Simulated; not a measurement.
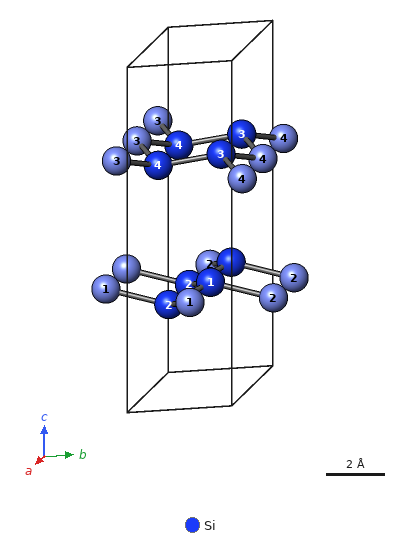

*The input geometry (ball-and-stick view of the 2 × 1 repeat of the cell, with the vacuum cut short, seen slightly off an axis; neighbours outside the cell are drawn fainter; atoms are numbered from 1 in the order of the input).*

Near neighbours in the crystal (not all of them lie inside the picture): Si has 3 Si at 2.27 Å.

## Single-point calculation, with input and output: Si

Si (slab, 4 atoms in the cell), computed with DFT PBE+D3(BJ), scalar-relativistic, plane waves, PAW, PAW set soft_1, no spin polarisation.

Figures and captions count atoms from 1; the log counts them from 0 in places.

What the program printed
```
Engine: dft, aarch64-unknown-linux-gnu
Pseudopotentials: kind: paw
Pseudopotential: Si, paw, valence charge 4, recommended cutoff 420 eV (normal), [file]
Functional definition: PBE
  parameter kappa = 0.804
  parameter beta = 0.06672455060314922
  exchange = pbe_x(kappa = kappa, mu = beta*pi^2/3)
  correlation = pbe_c(beta = beta)
Crystal: 4 atoms, lattice volume = 236.424 Å³
Basis set: ecut = 420 eV, 4633 PW (Γ), exchange–correlation on 54×54×250 points (8 copies of the dense FFT grid, shifted against one another)
Bands: 12, of which v1, the nominal top of the filled ones, is band 8 counted from 1 (7 counted from 0)
Symmetry: 2 space group operations
k-points: 25 of 81 (time reversal used)
Non-local potential: Si, projectors of the file, l = 0: 2, l = 1: 2, l = 2: 1
PAW form: soft (Blöchl's): semilocal exchange-correlation on the pseudo side does not see the compensation charge
PAW one-centre angular grid: Si, 110 points (default); XC on 64 Gauss nodes
Initial density: superposition of atomic densities (neutral atoms: chi_scale 0, normalization atom)
Initial wavefunctions: pseudopotential atomic-orbital guess
Functional: x = pbe(κ = 0.804, μ = 0.2195149727645171), c = pbe(β = 0.06672455060314922)
SCF iter   1: F=—  HF=-2542.236472 eV  |F-HF|=—  |Δ(HF+E_count)|=         —  Δρ=2.69e-2  dr2=1.89e0  ethr=3.10e-3  p=-0.000 e·Å  D=-1.51e-8 V/Å  ΔV_dip=0.00 eV  dr2_dipole=9.73e-7  V_vac-E_F(+/−)=5.87/5.87 eV  ⟨swp⟩=9.5  Hψ=2831  notcnv=0
efield: sawtooth ramp at fractional position 0.8648 (placed from the atoms, in the widest stretch of the axis that holds none; the zero of the levels goes with the place), width 0.0400; the density the first Hamiltonian is built on has a dipole p = -0.000 e·Å; the dipole correction subtracts the counter field D = -1.51e-8 V/Å, which shifts the + side's vacuum level by +0.00 eV against the − side's; the planar-averaged density in the ramp window peaks in size at 6.5e-8 e/Å³
preconditioner: auto → LDOS  [insulator: Δε(μ)=0.143 eV  Ē_g=7.282 eV  σ=0.100 eV  W_gap=0.69  n_scr=10 (ndim 8)  ℏωp=9.7 eV  f_vac=0.453  D(μ)=0.34/eV (n_scr^D=2)  ε∞_Penn≈2.8  β→1.0]
SCF iter   2: F=—  HF=-2541.742475 eV  |F-HF|=—  |Δ(HF+E_count)|=   4.94e-1  Δρ=7.57e-3  dr2=2.72e-1  ethr=3.10e-3  p=-0.000 e·Å  D=-2.23e-4 V/Å  ΔV_dip=0.00 eV  dr2_dipole=1.04e-5  V_vac-E_F(+/−)=4.12/4.12 eV  ⟨swp⟩=3.3  Hψ=929  notcnv=0
SCF iter   3: F=—  HF=-2541.641497 eV  |F-HF|=—  |Δ(HF+E_count)|=   1.01e-1  Δρ=1.39e-3  dr2=2.63e-2  ethr=1.70e-3  p=0.000 e·Å  D=2.76e-4 V/Å  ΔV_dip=-0.01 eV  dr2_dipole=5.96e-6  V_vac-E_F(+/−)=4.74/4.75 eV  ⟨swp⟩=3.2  Hψ=826  notcnv=0
SCF iter   4: F=—  HF=-2541.638973 eV  |F-HF|=—  |Δ(HF+E_count)|=   2.52e-3  Δρ=9.34e-4  dr2=1.34e-2  ethr=1.64e-4  p=-0.000 e·Å  D=-1.36e-4 V/Å  ΔV_dip=0.00 eV  dr2_dipole=1.70e-6  V_vac-E_F(+/−)=4.58/4.57 eV  ⟨swp⟩=2.2  Hψ=460  notcnv=0
SCF iter   5: F=—  HF=-2541.637008 eV  |F-HF|=—  |Δ(HF+E_count)|=   1.96e-3  Δρ=3.44e-4  dr2=1.76e-3  ethr=8.37e-5  p=-0.000 e·Å  D=-7.37e-5 V/Å  ΔV_dip=0.00 eV  dr2_dipole=5.21e-7  V_vac-E_F(+/−)=4.60/4.60 eV  ⟨swp⟩=1.7  Hψ=389  notcnv=0
SCF iter   6: F=—  HF=-2541.636738 eV  |F-HF|=—  |Δ(HF+E_count)|=   2.70e-4  Δρ=6.78e-5  dr2=4.38e-5  ethr=1.10e-5  p=0.000 e·Å  D=3.57e-5 V/Å  ΔV_dip=-0.00 eV  dr2_dipole=9.66e-8  V_vac-E_F(+/−)=4.61/4.61 eV  ⟨swp⟩=2.4  Hψ=423  notcnv=0
SCF iter   7: F=—  HF=-2541.636737 eV  |F-HF|=—  |Δ(HF+E_count)|=   9.73e-7  Δρ=1.39e-5  dr2=4.80e-7  ethr=2.74e-7  p=-0.000 e·Å  D=-7.67e-6 V/Å  ΔV_dip=0.00 eV  dr2_dipole=6.39e-9  V_vac-E_F(+/−)=4.61/4.61 eV  ⟨swp⟩=2.5  Hψ=496  notcnv=0
SCF iter   8: F=—  HF=-2541.636737 eV  |F-HF|=—  |Δ(HF+E_count)|=   1.55e-7  Δρ=3.45e-6  dr2=1.55e-7  ethr=6.25e-10  p=0.000 e·Å  D=2.73e-5 V/Å  ΔV_dip=-0.00 eV  dr2_dipole=6.23e-8  V_vac-E_F(+/−)=4.61/4.61 eV  ⟨swp⟩=9.4  Hψ=2025  notcnv=0
SCF iter   9: F=-2541.636737 eV  HF=-2541.636737 eV  |F-HF|=2.50e-8  |Δ(HF+E_count)|=   1.60e-8  Δρ=1.27e-6  dr2=2.01e-8  ethr=6.25e-10  p=-0.000 e·Å  D=-1.01e-5 V/Å  ΔV_dip=0.00 eV  dr2_dipole=8.75e-9  V_vac-E_F(+/−)=4.61/4.61 eV  ⟨swp⟩=5.1  Hψ=1138  notcnv=0
SCF 1 converged in 9 iterations: F = -2541.636737 eV  dr2 = 2.01e-8
  greatest PAW one-centre occupation: 0.643 electrons in one spin orbital (limit 2), on the Si atom at site 1 (counted from 0), in its partial waves of l = 0
SCF converged after 9 iterations
Free energy (F): -2541.636737 eV
Harris-Foulkes:  -2541.636737 eV  (|F-HF|=2.50e-8)
Internal energy: -2541.635231 eV  (E = F + TS)
E sigma→0 (E₀):  -2541.635984 eV
Entropy (-TS):   -0.001506 eV (-0.377 meV/atom)
Fermi energy:    -0.870005 eV
Dipole field:    D = 0.000106 V/Å  (p = 0.000138 e·Å, saw-weighted, corrected)
Work function:   Φ+ = 4.6092 eV   Φ− = 4.6111 eV
Levels:          The Fermi level and band energies are counted from a zero that moves with the ramp; work functions are not
--- Per-component energies (eV) ---
  E_band       = -92.698705
  E_kinetic    = 156.957624
  E_local      = -1865.106089  (includes V_loc(G=0)·N_el)
  E_nonlocal   = 91.928255
  E_hartree    = 857.625001
  E_xc         = -222.200993
  E_vxc        = -185.852806  (∫ρ·V_xc dr)
  E_paw        = -2045.800854  (= ΣΔE_a)
  E_vpaw       = -5.876486  (= ΣTr[D̂ρ^β])
  E_aug_tail   = 0.000156  (compensation charges beyond the density's cutoff)
  E_efield     = 0.000000  (sawtooth field / dipole correction)
  E_vefield    = 0.000000  (∫n·V_field dr)
  E_ewald      = 485.890808
  E_disp       = -0.929139  (pairwise vdW)
  E_smearing   = -0.001506  (= −TS)
  E_closure    = 0.000000  (closes the sum)
  Σ components = -2541.636737   (vs F -2541.636737, Δ=0.00e0)
--- Forces (eV/Å), atoms counted from 1 ---
  atom   1  Si     0.00103182     0.00059572     0.12262542
  atom   2  Si    -0.00103086    -0.00059517     0.04249372
  atom   3  Si    -0.00104596    -0.00060388    -0.04256258
  atom   4  Si     0.00104492     0.00060328    -0.12267383
  max |Σ_I F_I| component: 1.17e-4 eV/Å
--- Band table (eV; the first three rows and the last of 25) ---
  k-point 0: bands = ["-12.0021", "-11.9447", "-4.3624", "-3.7578", "-2.0676", "-2.0592", "-2.0506", "-2.0418", "1.1664", "1.1920", "1.3440", "2.1519"]
  k-point 1: bands = ["-11.8565", "-11.7995", "-4.2538", "-3.7033", "-3.0171", "-2.9939", "-2.3019", "-2.3018", "1.4399", "1.5549", "1.5630", "2.4690"]
  k-point 2: bands = ["-11.4254", "-11.3699", "-4.8880", "-4.8794", "-3.6780", "-3.1231", "-2.7858", "-2.7857", "1.0180", "1.0368", "1.6258", "2.2472"]
  k-point 24: bands = ["-9.6294", "-9.5760", "-8.0817", "-8.0405", "-4.0981", "-4.0672", "-2.0047", "-1.4870", "-0.4623", "-0.0385", "1.1758", "1.2168"]
```

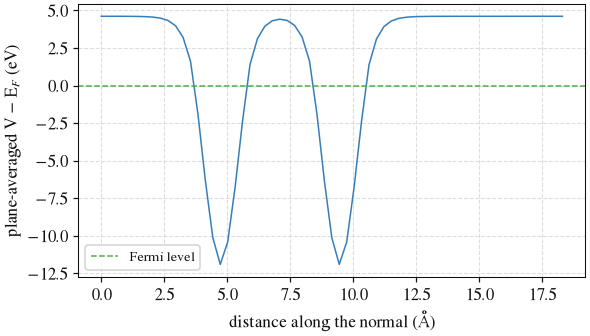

*Plane average of the electrostatic potential energy of an electron across the cell, from the Fermi level.*

The vacuum level lies 4.61 eV above the Fermi level.

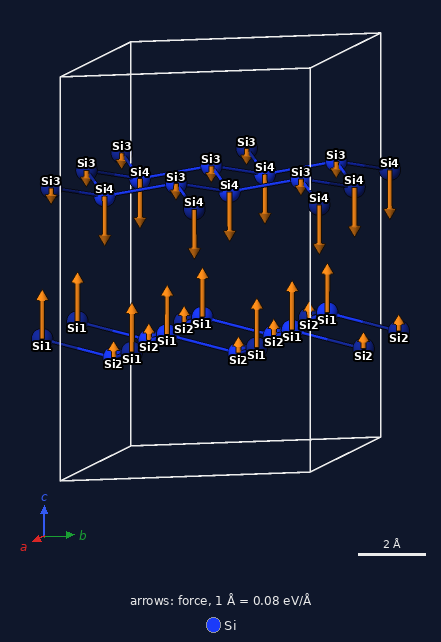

*Forces on the atoms as orange arrows (ball-and-stick view of the 2 × 2 repeat of the cell, with the vacuum cut short, seen slightly off an axis; neighbours outside the cell are drawn fainter; atoms are numbered from 1 in the order of the input).*

The largest act on Si1, Si4 (0.12 eV/Å); Si2, Si3 (0.04 eV/Å). The geometry is not a stationary point of this energy.

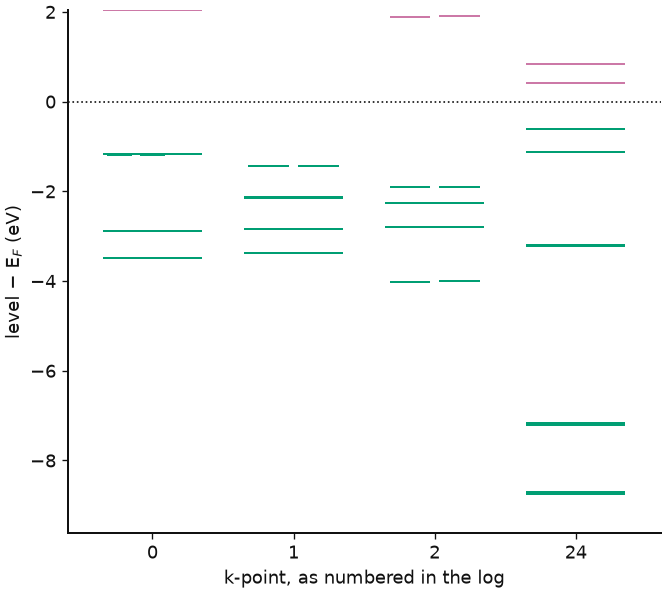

*Kohn–Sham levels near the Fermi level (dotted) at the few k-points that the log prints; levels within 0.02 eV of each other stand side by side.*

Among these points the highest filled and lowest empty levels are 1.02 eV apart; the gap on the full mesh, 0.16 eV, has an edge at a point that isn't printed.

The run was set up as follows.

The input
```yaml
crystal:
  lattice:
    - [3.8475254764, 0.0, 0.0]
    - [-1.9237627382, 3.3320548043, 0.0]
    - [0.0, 0.0, 18.441595825]
  atoms:
    - { symbol: Si, position: [0.3333333333, 0.6666666667, 0.2695427207] }
    - { symbol: Si, position: [0.6666666667, 0.3333333333, 0.2440135899] }
    - { symbol: Si, position: [0.6666666667, 0.8333333333, 0.5255291308] }
    - { symbol: Si, position: [0.3333333333, 1.1666666667, 0.5] }
basis:
  ecutwfc: 420
kpoints:
  mp_grid: { grid: [9, 9, 1] }
hamiltonian:
  xc: pbe
  pseudopotentials: { kind: paw, paw: { folder: soft_1 } }
  dispersion: d3bj
scf:
  occupations: { method: gaussian, width: 0.1 }
output:
  forces: true
  eigenvalues: true
efield:
  axis: 3
  dipole_correction: true
  ramp_width: 0.04
```

Launched with:
```bash
dft run input.yaml --threads 1 --pin off --max-ram 3072MiB --backend cpu --events-out ev --progress --plain --runs-dir out
```

Results in brief

- outcome: converged
- electrons treated: 16
- free energy: −2541.6367 eV
- work function, top face: 4.61 eV
- work function, bottom face: 4.61 eV
- Fermi energy: −0.870 eV
- gap on the k-point mesh: 0.16 eV
- work function (upper face): 4.61 eV
- largest force (length of the vector): 0.123 eV/Å
- hardware: 1 thread of Arm Neoverse V2, 24 GiB of memory available, shared host
- wall time: 6.4 s
- peak memory: 0.37 GiB
